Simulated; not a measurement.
Run report: Mo (charge +3.25), atomic calculation

Mo with charge +3.25 in the configuration [Kr] 4d2.75 (4d: 2.75 up, 0 down). Computed at this level: scalar-relativistic Kohn-Sham, BLYP, spin-polarised, spherical densities, finite nucleus (the in-house radial solver).

The input:
```
Z 42
configuration [Kr] 4d2.75 4d0
relativity scalar-relativistic
functional b88,lyp
spin polarised
nucleus finite rms 4.4091 fm
c 137.035999084
```

Energies in input and log are in hartree, lengths in bohr (the nuclear radius in fm).

Log:
```
1s      1   1.0000        -729.92321138
2s      1   1.0000        -104.25480828
2p      1   3.0000         -93.35634284
3s      1   1.0000         -18.84441250
3p      1   3.0000         -15.27485021
3d      1   5.0000          -9.46605911
4s      1   1.0000          -3.69524207
4p      1   3.0000          -2.72827409
4d      1   2.7500          -1.35605252
1s      2   1.0000        -729.92350921
2s      2   1.0000        -104.24110136
2p      2   3.0000         -93.34607631
3s      2   1.0000         -18.83696166
3p      2   3.0000         -15.26648503
3d      2   5.0000          -9.45320898
4s      2   1.0000          -3.62291823
4p      2   3.0000          -2.65045486
4d      2   0.0000          -1.27894593
Etot -4047.033038642429
Ekin 4173.025888246533
Encl -9701.40768478368
Eh 1604.3418185759544
Exc -122.9930606812365
err 5.403634401863001e-09
it 16
```

Orbitals:

| orbital | occupation | energy (eV) | ⟨r⟩ (bohr) | outer maximum (bohr) |
| --- | --- | --- | --- | --- |
| 1s down | 1 | −19862.2 | 0.03517 | 0.0229 |
| 1s up | 1 | −19862.2 | 0.03517 | 0.0229 |
| 2s up | 1 | −2836.9 | 0.1537 | 0.130 |
| 2s down | 1 | −2836.5 | 0.1537 | 0.130 |
| 2p up | 3 | −2540.4 | 0.1339 | 0.104 |
| 2p down | 3 | −2540.1 | 0.1339 | 0.104 |
| 3s up | 1 | −512.783 | 0.4290 | 0.384 |
| 3s down | 1 | −512.580 | 0.4290 | 0.384 |
| 3p up | 3 | −415.650 | 0.4307 | 0.377 |
| 3p down | 3 | −415.422 | 0.4306 | 0.377 |
| 3d up | 5 | −257.585 | 0.4152 | 0.322 |
| 3d down | 5 | −257.235 | 0.4151 | 0.322 |
| 4s up | 1 | −100.553 | 1.096 | 0.986 |
| 4s down | 1 | −98.585 | 1.091 | 0.982 |
| 4p up | 3 | −74.240 | 1.209 | 1.06 |
| 4p down | 3 | −72.123 | 1.206 | 1.06 |
| 4d up | 2.75 | −36.900 | 1.583 | 1.30 |
| 4d down | 0 | −34.802 | 1.607 | 1.30 |

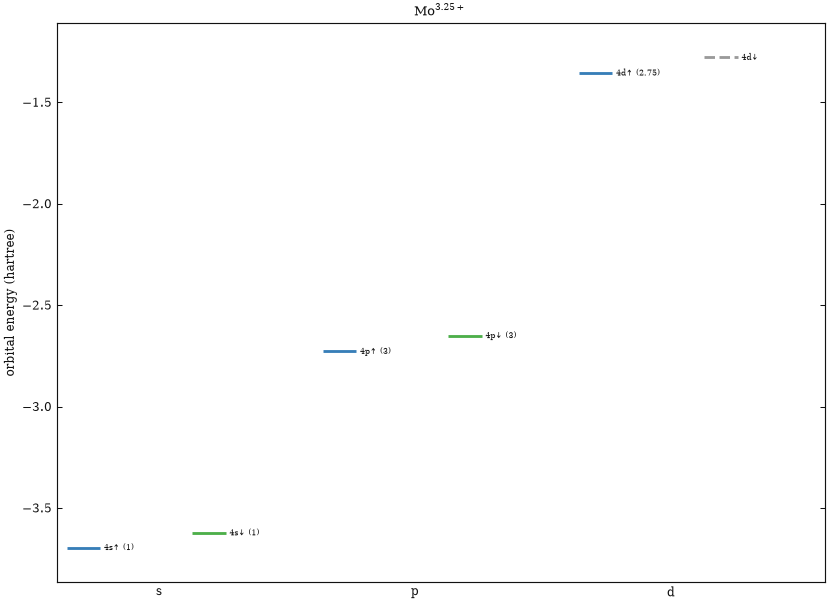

The outer levels are drawn (occupations in brackets, up spins at the left of each column and down spins at the right, empty levels dashed). The highest occupied level is 4d up at −1.36 hartree. The highest 3 occupied levels, from the top down, are 4d up (−1.36 hartree), 4p down (−2.65 hartree), 4p up (−2.73 hartree). The lowest empty level drawn is 4d down at −1.28 hartree. The largest exchange splitting (down less up) among the shells drawn in both spins is that of 4p, 0.0778 hartree.

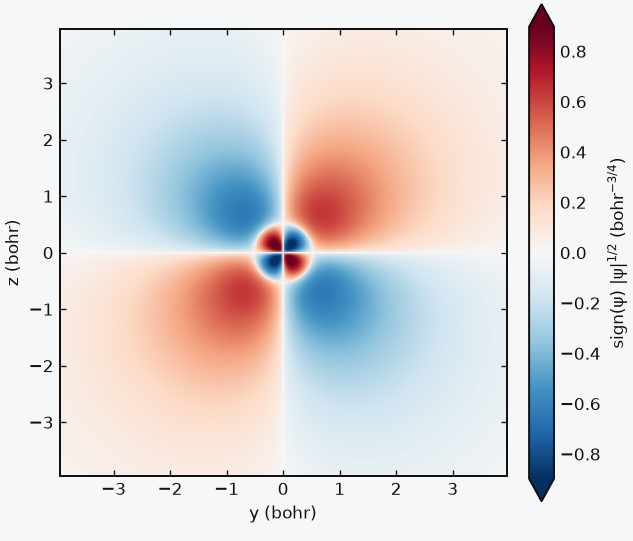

One occupied orbital of up spin is shown. In the yz plane through the nucleus, the colour gives the signed square root of ψ. The radial function comes from the spherical calculation and is multiplied by a real spherical harmonic; the overall sign is chosen so that the largest lobe of P(r) is positive; at the scalar-relativistic level it is the large component. It is 4d(yz) of up spin. It has the nodal planes xy and xz and 1 radial node, at r = 0.525 bohr. The outermost maximum of P² lies at 1.30 bohr, ⟨r⟩ = 1.58 bohr, 90 % of the charge lies within 2.43 bohr, and the eigenvalue is −36.9 eV, with 2.75 electrons in the shell for this spin.

Summary:

- outcome: converged
- total energy: −4047.0330 hartree
- kinetic energy: 4173.0259 hartree
- electron–nucleus energy: −9701.4077 hartree
- Hartree energy: 1604.3418 hartree
- exchange–correlation energy: −122.993061 hartree
- radius at density 0.001 e/bohr³: 3.22 bohr
- SCF iterations: 16
- hardware: 1 CPU thread, shared host

The run behind this needed 0.14 s (wall time) on one thread (processor not recorded).
